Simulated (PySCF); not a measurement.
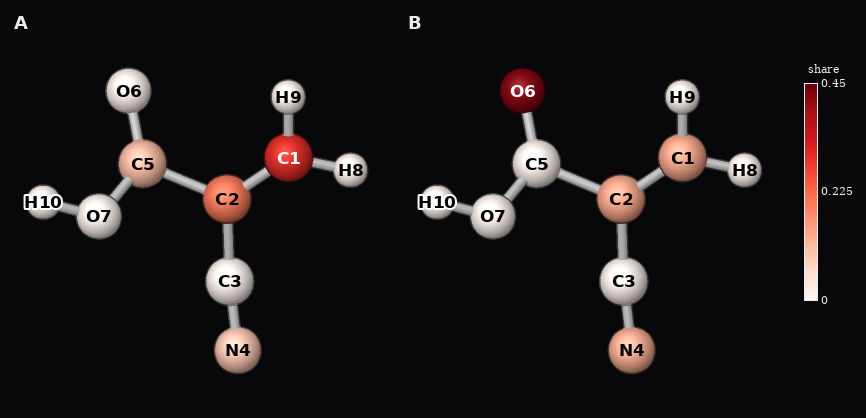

Each panel colours the atoms by their Löwdin share in one orbital (up to four of the largest shares; other atoms are shown as zero). Geometry: a frame of a GFN2-xTB molecular-dynamics simulation, not a minimum. Method: PBE0/def2-SVPD (PySCF 2.14.0).

The panels show the HOMO, LUMO, in some order. Which is which?

A: LUMO, −2.48 eV; C1 0.30, C2 0.20, C5 0.11, N4 0.09
B: HOMO, −8.59 eV; O6 0.42, C2 0.14, C1 0.13, N4 0.12

The TDDFT PBE0/def2-SVPD run behind this (10 atoms in its input) took 17 s on one thread of Intel Xeon Platinum 8488C, with a peak memory of 0.71 GiB. The host was shared with other jobs.
